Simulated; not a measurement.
# Electronic density of states of free surface of ionic liquid MMIM+ acetate at 300 K

Free surface of ionic liquid MMIM+ acetate at 300 K. The cell, 92 atoms, is a snapshot of molecular dynamics with a classical force field. Computed with PBE (a plane-wave cutoff of 420 eV and the Γ point alone). The curves show what each element contributes.

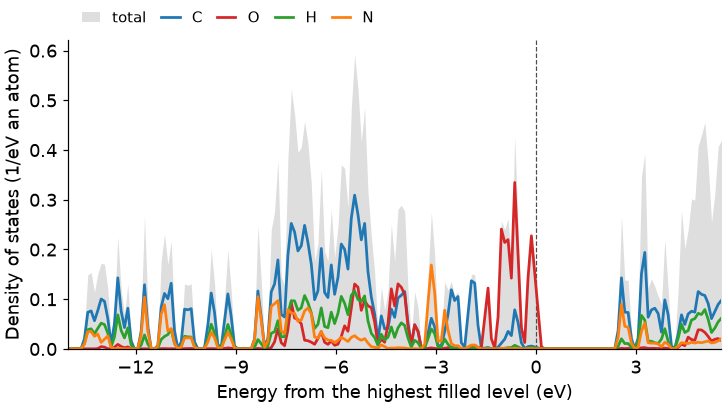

Filled and empty levels are 2.6 eV apart. Only the Γ point was run; other k-points may narrow this a little. The uppermost 1.5 eV of filled states are mostly O p (about 90 %). In the first eV above the gap, C p has the largest share (about 45 %). Above the gap the curves fall short of the total, since atomic orbitals describe the empty states only in part. Gaps from PBE are as a rule too small. This cell is one sample of the disorder; single levels at the edges of the gap, and with them its width, differ from sample to sample.

The run (SCF and DOS, PBE+D3(BJ), H12C7N2O2, 92 atoms, k-mesh 1×1×1, cutoff 420 eV) took 13 s on 4 threads of Arm Neoverse V2, shared host.
